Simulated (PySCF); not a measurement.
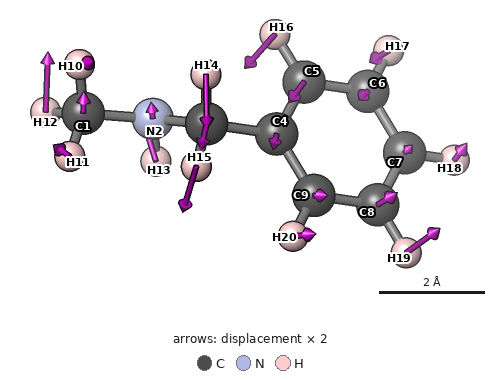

This is a relaxation of C$_{8}$H$_{11}$N. The starting structure is drawn; purple arrows show the displacements, magnified 2 times. The two geometries are superimposed by the best rigid fit.

The picture is a ball-and-stick view, seen at a tilt.

The start comes from GFN2-xTB.

Computed with PySCF 2.14.0, density-fitted response routines, PBE0-D3(BJ)/def2-SVP geometry optimisation, gas phase. 

### Atoms of which element are displaced furthest, and by how much?

Hydrogen: up to 0.61 Å, against 0.32 Å for carbon.

### Describe the change and its energy.

Over 11 geometry steps the energy falls by 1.88 kcal/mol. Largest force component: 0.76 eV/Å at the start, 0.022 eV/Å at the end. The largest moves after the best rigid fit, 0.61 Å, are those of H atoms. By element the largest moves are H 0.61 Å, C 0.32 Å, N 0.17 Å. Some distances before and after: C–N 1.456 → 1.442 Å, C–H 1.081 → 1.094 Å, C–C 1.388 → 1.398 Å, C–H 1.096 → 1.107 Å. Bond angles that change, for instance: N–C–C 109.8° → 112.4°, H–C–H 107.7° → 105.2°. Among other motions, torsion angles change about C–C by about 30°.

Time and hardware: the PBE0-D3(BJ)/def2-SVP geometry optimisation behind this (20 atoms in its input) took 2.9 min (wall time) on one thread (processor not recorded).
